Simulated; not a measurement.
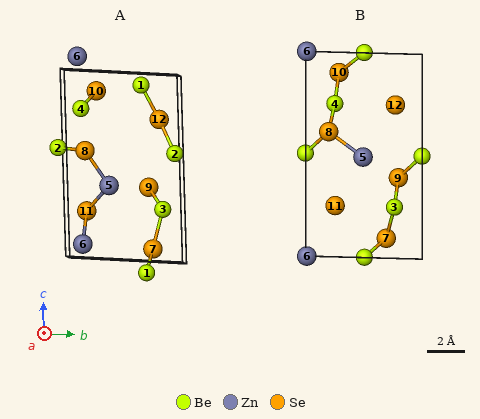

Two geometries of a crystal of Be$_{2}$ZnSe$_{3}$ (a generated structure, set up in P1) (coarse preliminary run), drawn at one scale. One is the start of a relaxation, the other its converged end. Style: ball-and-stick. Shown: the cell of the calculation, along the a axis.

Method: DFT PBE, scalar-relativistic, plane waves, PAW. Set-up: plane-wave cutoff 420 eV; k-point mesh 6 × 4 × 2; occupations gaussian; smearing width 0.2 eV; no spin polarisation; cell and atoms relaxed; force threshold 0.025 eV/Å; at most 60 steps.

### Which of the two is the end point?

Structure A is the relaxed one. The atom that moves furthest relative to the cell is Be1 (1.58 Å along [3 2 −1]). Largest moves by element: Be 1.58 Å, Zn 1.26 Å, Se 0.84 Å. Cell: a 3.370 → 3.675 Å (+9.0 %), b 6.403 → 6.433 Å (+0.5 %), c 11.235 → 10.309 Å (−8.2 %), α 91.5° → 94.8°, β 89.6° → 93.0°, γ 89.9° → 82.5°. Volume −0.7 %. Near-neighbour distances that change, for instance: Be1–Se10 2.394 → 4.289 Å, Be4–Se8 2.255 → 3.935 Å, Be2–Se9 2.463 → 4.025 Å, Be3–Se7 2.538 → 3.963 Å. New near contacts form: Be1–Se12 (3.35 → 2.20 Å), Be2–Se12 (3.17 → 2.23 Å), Be3–Se11 (3.15 → 2.35 Å), Be4–Se12 (3.08 → 2.22 Å). Near contacts open: Be1–Se10 (2.39 → 4.29 Å), Be2–Se9 (2.46 → 4.03 Å), Be3–Se7 (2.54 → 3.96 Å), Be4–Se8 (2.26 → 3.94 Å). Bond angles that change, for instance: Se7–Be1–Se10 177.8° → 108.1°, Se8–Be2–Se9 176.6° → 113.3°, Be2–Se8–Be4 154.4° → 94.9°. The space group stays P1 (No. 1). After 21 accepted moves (22 points after the start) the energy has fallen by 644 meV per atom. The largest force component goes from 2.8 to 0.021 eV/Å. Pressure: −1.26 GPa at the start and 0.04 GPa at the end. The SCF was repeated once at an unchanged geometry on a basis and grid sized afresh for the cell, which shifted the energy by 0.4 meV per atom at most. The run took 6.6 min on 1 thread of AMD EPYC 9R45 96-Core Processor (Zen 5), with other jobs on the host, peak memory 0.84 GiB.
